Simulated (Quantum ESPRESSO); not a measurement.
# Voltage at the next charge: Ti2CS2 MXene, 1 layer against an electrode

**Set-up.** Quantum ESPRESSO 7.5, PBEsol, GBRV ultrasoft; ESM with bc3, a metal electrode 7.20 Å above the top atoms; cell area 8.854 Å²; ions fixed. V is the potential energy of an electron at the electrode over the slab's Fermi level, divided by e, so that it equals the work function at zero charge; positive charge removes electrons.

| charge (e a cell) | V (V) |
| --- | --- |
| 0 | 6.209 |
| 0.0125 | 7.796 |
| 0.025 | 9.392 |

To predict: What is V at a charge of 0.0499 e, and what capacitance do the rows imply?

By hand: The last two rows give dV/dq = (9.392 − 7.796)/(0.025 − 0.0125) = 127.7 V/e, so C = 1602/(8.854 × 127.7) = 1.42 µF/cm², an effective gap of 8.854/1.42 = 6.25 Å. At constant C, V = 9.392 + 127.7 × 0.0249 = 12.57 V.

What the calculation gave: V = 12.582 V; the estimate misses by −0.01 V, 0.3 % of the step. Over the three intervals C goes 1.42, 1.42 and 1.41 µF/cm².

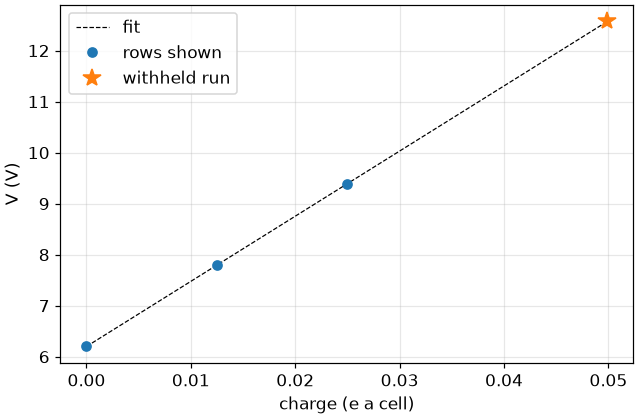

The rows shown, the fit and the withheld run.

**Limits.** Vacuum fills the gap; a dielectric or electrolyte would change C. The slab is thin.

Measured cost of this study's runs, whether or not they are used above (Quantum ESPRESSO's pw.x, SCF, PBEsol, Ti2CS2, 5 atoms, k-mesh 24×24×1, cutoff 40 Ry): 4 runs, 2.7 to 4.1 min each, on 4 MPI ranks of Arm Neoverse V2, shared host.
